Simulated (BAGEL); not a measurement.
# triplet CH5B2N at 3 levels

Aim: a comparison of 3 runs (ROHF/6-31G*, UHF/6-31G*, ROHF/cc-pVDZ) of triplet CH5B2N. 

The results are computed with BAGEL 1.2.2.

3 further runs of the same task are left out: 2 that didn't finish, 1 set aside as unsound or not needed.

## (1) Starting point

CH5B2N: 9 atoms, total charge 0, spin state triplet. As SMILES of the parent species, `BB1CN1`. The shape is that of a PBE0-D4/def2-TZVP optimisation. That shape belongs to the parent species and isn't relaxed for this state.

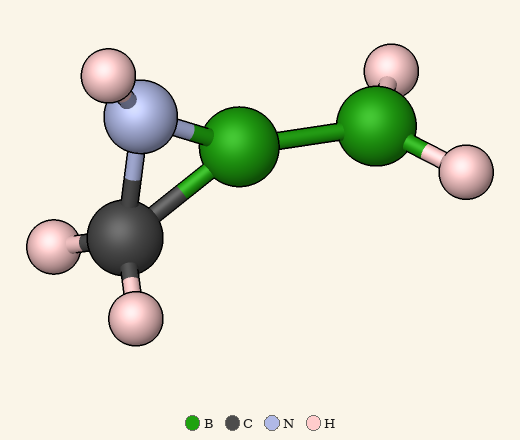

The structure, seen from a chosen angle (boron green, carbon dark grey, nitrogen light blue, hydrogen pink).

## (2) A single-point energy at ROHF/6-31G(d) (density fitting with qzvpp-jkfit, spherical functions) (run 1)

Contents of calc.json:

```json
{ "bagel": [

{
  "title": "molecule",
  "basis": "6-31gs.json",
  "df_basis": "qzvpp-jkfit",
  "angstrom": true,
  "geometry": [
    { "atom": "B", "xyz": [   -0.727500,    1.327800,   -0.994400 ] },
    { "atom": "B", "xyz": [   -0.166400,    0.197400,    0.041000 ] },
    { "atom": "C", "xyz": [    0.575300,   -1.198500,    0.211800 ] },
    { "atom": "N", "xyz": [    0.142600,   -0.307600,    1.260600 ] },
    { "atom": "H", "xyz": [    0.018000,    2.098200,   -1.529000 ] },
    { "atom": "H", "xyz": [   -1.879100,    1.377000,   -1.318200 ] },
    { "atom": "H", "xyz": [    0.039400,   -2.141000,    0.119200 ] },
    { "atom": "H", "xyz": [    1.640700,   -1.259400,   -0.010100 ] },
    { "atom": "H", "xyz": [    0.445400,   -0.140300,    2.202200 ] }
  ]
},
{
  "title": "rohf",
  "nopen": 2
},
{
  "title": "print",
  "file": "orbitals.molden",
  "orbitals": true
}

]}
```

The basis set 6-31G* is read from a file made from the Basis Set Exchange's data (not shown).

Launch:

```
$ BAGEL_NUM_THREADS=1 BAGEL calc.json > calc.out
```

Standard output:

```text
* using 1 threads per process

  ===============================================================
  ===============================================================

  *** Geometry ***

  { "atom" : "B", "xyz" : [     -1.374776,      2.509178,     -1.879144 ] },
  { "atom" : "B", "xyz" : [     -0.314450,      0.373032,      0.077479 ] },
  { "atom" : "C", "xyz" : [      1.087159,     -2.264837,      0.400244 ] },
  { "atom" : "N", "xyz" : [      0.269475,     -0.581280,      2.382189 ] },
  { "atom" : "H", "xyz" : [      0.034015,      3.965023,     -2.889391 ] },
  { "atom" : "H", "xyz" : [     -3.550984,      2.602153,     -2.491037 ] },
  { "atom" : "H", "xyz" : [      0.074455,     -4.045904,      0.225255 ] },
  { "atom" : "H", "xyz" : [      3.100474,     -2.379921,     -0.019086 ] },
  { "atom" : "H", "xyz" : [      0.841684,     -0.265129,      4.161555 ] },

  Number of auxiliary basis functions:      392

  Since a DF basis is specified, we compute 2- and 3-index integrals:
    o Being stored without compression. Storage requirement is 0.014 GB

  Number of basis functions:       66
  Number of electrons      :       28

    * METHOD: MOLECULE                             0.13

  *** Open-shell HF ***

  === Nuclear Repulsion ===
    90.4421771827

      * DIIS with orbital gradients will be used.

  === ROHF iteration (6-31gs.json) ===
      0       -144.22711832          0.03895738           0.05
      1       -144.33750643          0.02122441           0.04
      2       -144.35846839          0.01237263           0.04
      3       -144.36968771          0.00169406           0.05
      4       -144.37020158          0.00063934           0.05
      5       -144.37040532          0.00042072           0.04
      6       -144.37051258          0.00026918           0.05
      7       -144.37061455          0.00019243           0.05
      8       -144.37064547          0.00010075           0.05
      9       -144.37070573          0.00005123           0.05
     10       -144.37073072          0.00003025           0.04
     11       -144.37073923          0.00001429           0.04
     12       -144.37073920          0.00000899           0.04
     13       -144.37074038          0.00000551           0.04
     14       -144.37074054          0.00000245           0.05
     15       -144.37074102          0.00000150           0.04
     16       -144.37074101          0.00000104           0.04
     17       -144.37074109          0.00000062           0.04
     18       -144.37074112          0.00000039           0.05
     19       -144.37074115          0.00000022           0.04
     20       -144.37074118          0.00000011           0.04
     21       -144.37074124          0.00000006           0.05
     22       -144.37074125          0.00000004           0.05
     23       -144.37074125          0.00000002           0.04
     24       -144.37074125          0.00000001           0.05
     25       -144.37074126          0.00000001           0.05
    * SCF iteration converged.

    * S^2 (ROHF) is 2.0000

    * Permanent dipole moment:
           (   -1.299281,     1.936488,    -1.656398) a.u.

    * METHOD: ROHF                                 1.27

    * METHOD: PRINT                                0.01

  ===============================================================
```

It took 1.7 s on 1 thread of Intel Xeon Platinum 8488C (Sapphire Rapids), shared host; peak memory 0.08 GiB.

## (3) The energy at UHF/6-31G(d) (density fitting with qzvpp-jkfit, spherical functions) (run 2)

Contents of job.json:

```json
{ "bagel": [

{
  "title": "molecule",
  "basis": "6-31gs.json",
  "df_basis": "qzvpp-jkfit",
  "angstrom": "true",
  "geometry": [
    { "atom": "B", "xyz": [   -0.727500,    1.327800,   -0.994400 ] },
    { "atom": "B", "xyz": [   -0.166400,    0.197400,    0.041000 ] },
    { "atom": "C", "xyz": [    0.575300,   -1.198500,    0.211800 ] },
    { "atom": "N", "xyz": [    0.142600,   -0.307600,    1.260600 ] },
    { "atom": "H", "xyz": [    0.018000,    2.098200,   -1.529000 ] },
    { "atom": "H", "xyz": [   -1.879100,    1.377000,   -1.318200 ] },
    { "atom": "H", "xyz": [    0.039400,   -2.141000,    0.119200 ] },
    { "atom": "H", "xyz": [    1.640700,   -1.259400,   -0.010100 ] },
    { "atom": "H", "xyz": [    0.445400,   -0.140300,    2.202200 ] }
  ]
},
{
  "title": "uhf",
  "nopen": 2
},
{
  "title": "print",
  "file": "orbitals.molden",
  "orbitals": "true"
}

]}
```

The basis set 6-31G* is read from a file made from the Basis Set Exchange's data (not shown).

Launch:

```
$ BAGEL_NUM_THREADS=1 BAGEL job.json > job.out
```

Standard output:

```text
* using 1 threads per process

  ===============================================================
  ===============================================================

  *** Geometry ***

  { "atom" : "B", "xyz" : [     -1.374776,      2.509178,     -1.879144 ] },
  { "atom" : "B", "xyz" : [     -0.314450,      0.373032,      0.077479 ] },
  { "atom" : "C", "xyz" : [      1.087159,     -2.264837,      0.400244 ] },
  { "atom" : "N", "xyz" : [      0.269475,     -0.581280,      2.382189 ] },
  { "atom" : "H", "xyz" : [      0.034015,      3.965023,     -2.889391 ] },
  { "atom" : "H", "xyz" : [     -3.550984,      2.602153,     -2.491037 ] },
  { "atom" : "H", "xyz" : [      0.074455,     -4.045904,      0.225255 ] },
  { "atom" : "H", "xyz" : [      3.100474,     -2.379921,     -0.019086 ] },
  { "atom" : "H", "xyz" : [      0.841684,     -0.265129,      4.161555 ] },

  Number of auxiliary basis functions:      392

  Since a DF basis is specified, we compute 2- and 3-index integrals:
    o Being stored without compression. Storage requirement is 0.014 GB

  Number of basis functions:       66
  Number of electrons      :       28

    * METHOD: MOLECULE                             0.13

  *** Open-shell HF ***

  === Nuclear Repulsion ===
    90.4421771827

      * DIIS with orbital gradients will be used.

  === UHF iteration (6-31gs.json) ===
      0       -144.22711832          0.03895738           0.04
      1       -144.34438513          0.02119963           0.04
      2       -144.36703404          0.01233673           0.04
      3       -144.37844445          0.00170835           0.04
      4       -144.37935016          0.00059667           0.05
      5       -144.37956181          0.00033438           0.05
      6       -144.37968369          0.00017293           0.06
      7       -144.37971168          0.00013583           0.05
      8       -144.37973920          0.00009519           0.05
      9       -144.37975452          0.00006167           0.06
     10       -144.37976190          0.00004241           0.05
     11       -144.37976501          0.00002850           0.05
     12       -144.37976623          0.00001780           0.05
     13       -144.37976653          0.00000994           0.06
     14       -144.37976663          0.00000605           0.05
     15       -144.37976670          0.00000432           0.05
     16       -144.37976674          0.00000301           0.05
     17       -144.37976674          0.00000252           0.05
     18       -144.37976675          0.00000213           0.05
     19       -144.37976675          0.00000167           0.04
     20       -144.37976676          0.00000109           0.05
     21       -144.37976676          0.00000059           0.05
     22       -144.37976676          0.00000041           0.04
     23       -144.37976676          0.00000023           0.04
     24       -144.37976676          0.00000014           0.04
     25       -144.37976676          0.00000009           0.04
     26       -144.37976676          0.00000007           0.04
     27       -144.37976676          0.00000006           0.04
     28       -144.37976676          0.00000005           0.04
     29       -144.37976676          0.00000004           0.04
     30       -144.37976676          0.00000003           0.04
     31       -144.37976676          0.00000002           0.05
     32       -144.37976676          0.00000001           0.05
     33       -144.37976676          0.00000001           0.05
    * SCF iteration converged.

    * S^2 (UHF) is 2.0377

    * Permanent dipole moment:
           (   -1.205138,     1.742198,    -1.596622) a.u.

    * METHOD: UHF                                  1.67

    * METHOD: PRINT                                0.01

  ===============================================================
```

Wall time 2.1 s (1 thread of Intel Xeon Platinum 8488C (Sapphire Rapids), shared host); peak memory 0.08 GiB.

## (4) A single-point energy at ROHF/cc-pVDZ (density fitting with qzvpp-jkfit) (run 3)

Contents of input.json:

```json
{ "bagel" : [

{
  "title" : "molecule",
  "basis" : "cc-pvdz.json",
  "df_basis" : "qzvpp-jkfit",
  "angstrom" : true,
  "geometry" : [
    { "atom" : "B", "xyz" : [      -0.727500,       1.327800,      -0.994400 ] },
    { "atom" : "B", "xyz" : [      -0.166400,       0.197400,       0.041000 ] },
    { "atom" : "C", "xyz" : [       0.575300,      -1.198500,       0.211800 ] },
    { "atom" : "N", "xyz" : [       0.142600,      -0.307600,       1.260600 ] },
    { "atom" : "H", "xyz" : [       0.018000,       2.098200,      -1.529000 ] },
    { "atom" : "H", "xyz" : [      -1.879100,       1.377000,      -1.318200 ] },
    { "atom" : "H", "xyz" : [       0.039400,      -2.141000,       0.119200 ] },
    { "atom" : "H", "xyz" : [       1.640700,      -1.259400,      -0.010100 ] },
    { "atom" : "H", "xyz" : [       0.445400,      -0.140300,       2.202200 ] }
  ]
},

{ "title" : "rohf", "nopen" : 2 },

{ "title" : "print", "file" : "orbitals.molden", "orbitals" : true }

]}
```

The basis set cc-pVDZ is read from a file made from the Basis Set Exchange's data (not shown).

Launch:

```
$ BAGEL_NUM_THREADS=1 BAGEL input.json > input.out
```

Standard output:

```text
* using 1 threads per process

  ===============================================================
  ===============================================================

  *** Geometry ***

  { "atom" : "B", "xyz" : [     -1.374776,      2.509178,     -1.879144 ] },
  { "atom" : "B", "xyz" : [     -0.314450,      0.373032,      0.077479 ] },
  { "atom" : "C", "xyz" : [      1.087159,     -2.264837,      0.400244 ] },
  { "atom" : "N", "xyz" : [      0.269475,     -0.581280,      2.382189 ] },
  { "atom" : "H", "xyz" : [      0.034015,      3.965023,     -2.889391 ] },
  { "atom" : "H", "xyz" : [     -3.550984,      2.602153,     -2.491037 ] },
  { "atom" : "H", "xyz" : [      0.074455,     -4.045904,      0.225255 ] },
  { "atom" : "H", "xyz" : [      3.100474,     -2.379921,     -0.019086 ] },
  { "atom" : "H", "xyz" : [      0.841684,     -0.265129,      4.161555 ] },

  Number of auxiliary basis functions:      392

  Since a DF basis is specified, we compute 2- and 3-index integrals:
    o Being stored without compression. Storage requirement is 0.021 GB

  Number of basis functions:       81
  Number of electrons      :       28

    * METHOD: MOLECULE                             0.16

  *** Open-shell HF ***

  === Nuclear Repulsion ===
    90.4421771827

      * DIIS with orbital gradients will be used.

  === ROHF iteration (cc-pvdz.json) ===
      0       -144.22242482          0.03010907           0.06
      1       -144.35306873          0.01677477           0.06
      2       -144.37536396          0.00898108           0.06
      3       -144.38670035          0.00172757           0.06
      4       -144.38738462          0.00064682           0.06
      5       -144.38765345          0.00039698           0.06
      6       -144.38781072          0.00023531           0.06
      7       -144.38794046          0.00015690           0.06
      8       -144.38798580          0.00009446           0.06
      9       -144.38802884          0.00004443           0.07
     10       -144.38805303          0.00002181           0.07
     11       -144.38806453          0.00001269           0.06
     12       -144.38806503          0.00000742           0.06
     13       -144.38806642          0.00000523           0.06
     14       -144.38806629          0.00000304           0.06
     15       -144.38806646          0.00000191           0.06
     16       -144.38806652          0.00000131           0.06
     17       -144.38806654          0.00000086           0.06
     18       -144.38806663          0.00000052           0.06
     19       -144.38806673          0.00000028           0.06
     20       -144.38806681          0.00000018           0.06
     21       -144.38806684          0.00000011           0.06
     22       -144.38806687          0.00000007           0.06
     23       -144.38806687          0.00000005           0.06
     24       -144.38806687          0.00000003           0.06
     25       -144.38806688          0.00000002           0.06
     26       -144.38806688          0.00000001           0.07
     27       -144.38806688          0.00000001           0.06
    * SCF iteration converged.

    * S^2 (ROHF) is 2.0000

    * Permanent dipole moment:
           (   -1.320834,     2.025395,    -1.705445) a.u.

    * METHOD: ROHF                                 1.80

    * METHOD: PRINT                                0.01

  ===============================================================
```

Run time: 2.3 s. Hardware: 1 thread of Intel Xeon Platinum 8488C (Sapphire Rapids), shared host; peak memory 0.091 GiB.

## (5) The series

```csv
run,level,energy (Eh),dipole moment (D),⟨S²⟩,wall time
1,"ROHF/6-31G* (density fitting with qzvpp-jkfit, spherical functions)",-144.370741,7.27,2.000,1.7 s
2,"UHF/6-31G* (density fitting with qzvpp-jkfit, spherical functions)",-144.379767,6.74,2.038,2.1 s
3,ROHF/cc-pVDZ (density fitting with qzvpp-jkfit),-144.388067,7.52,2.000,2.3 s
```

## (6) Summary of results

| quantity | value |
| --- | --- |
| run 3: total energy | -144.38807 Eh |
| run 3: dipole moment | 7.52 D |
| run 3: ⟨S²⟩ | 2.000 |

The dipole moment (its size) runs from 6.74 D (UHF/6-31G*) to 7.52 D (ROHF/cc-pVDZ). The two ends differ in method and basis. All runs together took 6.1 s, the longest 2.3 s.
